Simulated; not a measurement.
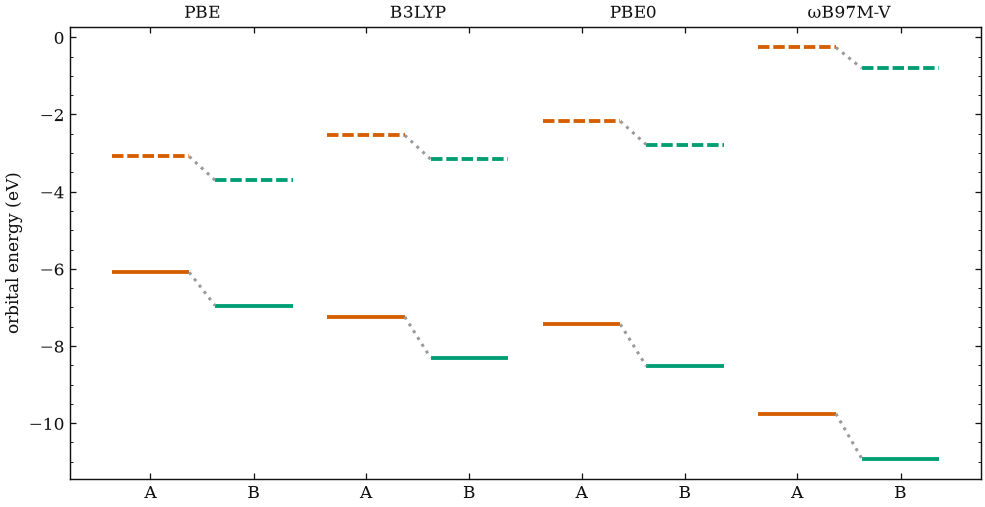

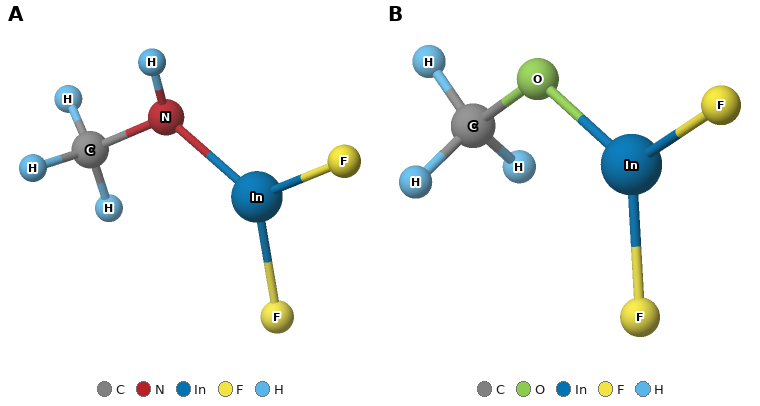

One change: A, CH₄F₂InN (SMILES C[NH][In]([F])[F]), becomes B, CH₃F₂InO (SMILES C[O][In]([F])[F]). CH₄N (bound through N) on In is replaced by CH₃O (bound through O). HOMO (solid) and LUMO (dashed) computed in def2-TZVPP at PBE0-D4/def2-TZVP geometries, both minima by their frequencies, gas phase.

### What does the change do to HOMO and LUMO?

PBE: the HOMO falls by 0.86 eV, the LUMO falls by 0.62 eV, and the separation goes from 3.00 to 3.25 eV. B3LYP: the HOMO falls by 1.06 eV, the LUMO falls by 0.62 eV, and the separation goes from 4.70 to 5.15 eV. PBE0: the HOMO falls by 1.08 eV, the LUMO falls by 0.61 eV, and the separation goes from 5.26 to 5.74 eV. ωB97M-V: the HOMO falls by 1.16 eV, the LUMO falls by 0.54 eV, and the separation goes from 9.49 to 10.11 eV.

### Do the functionals agree on the effect?

They agree on the direction for both levels; the HOMO shift lies between −1.16 and −0.86 eV and the LUMO shift between −0.62 and −0.54 eV, while the separations themselves differ by up to 6.9 eV between functionals.

Known limits of this run: core potentials past krypton; spin-orbit coupling is left out, and with In it can shift these values; one conformer of each flexible molecule.
